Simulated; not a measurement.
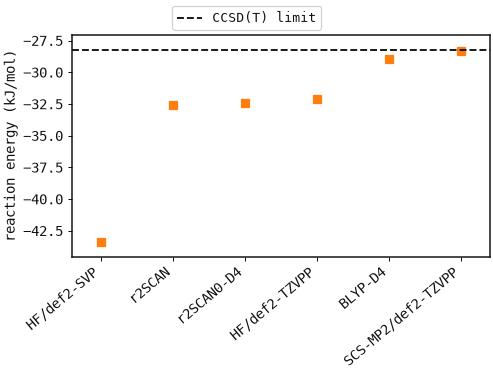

Electronic reaction energy of CH₅FSSi (FC([SiH3])S) + BH₃O (BO) → CH₄BFOS (OBC(F)S) + SiH₄ ([SiH4]) (SMILES in brackets) at several levels (functionals in def2-TZVPP unless a basis is named), isolated molecules at PBE0-D4 triple-zeta geometries, minima by their frequencies, no zero-point or thermal terms. The line is frozen-core CCSD(T) at the basis limit (MP2 extrapolated from triple and quadruple zeta, plus CCSD(T) less MP2 in a smaller set). No dispersion term is added to r2SCAN. The distance of HF/def2-SVP and SCS-MP2/def2-TZVPP to the limit includes basis error.

Question: Which level comes closest to the line (CCSD(T) limit), and which misses most?

Answer: Closest SCS-MP2/def2-TZVPP (−28.3 kJ/mol), against −28.3 kJ/mol; farthest HF/def2-SVP (−43.4 kJ/mol).

Question: What do zero-point energy and temperature add?

Answer: Zero-point change −2.1 kJ/mol; at 298.15 K and 1 bar the CCSD(T) limit plus thermal terms gives an enthalpy of reaction of −30.2 and a free energy of −23.5 kJ/mol (harmonic PBE0-D4 modes, ideal gas).

Caveats: one conformer of each flexible molecule.
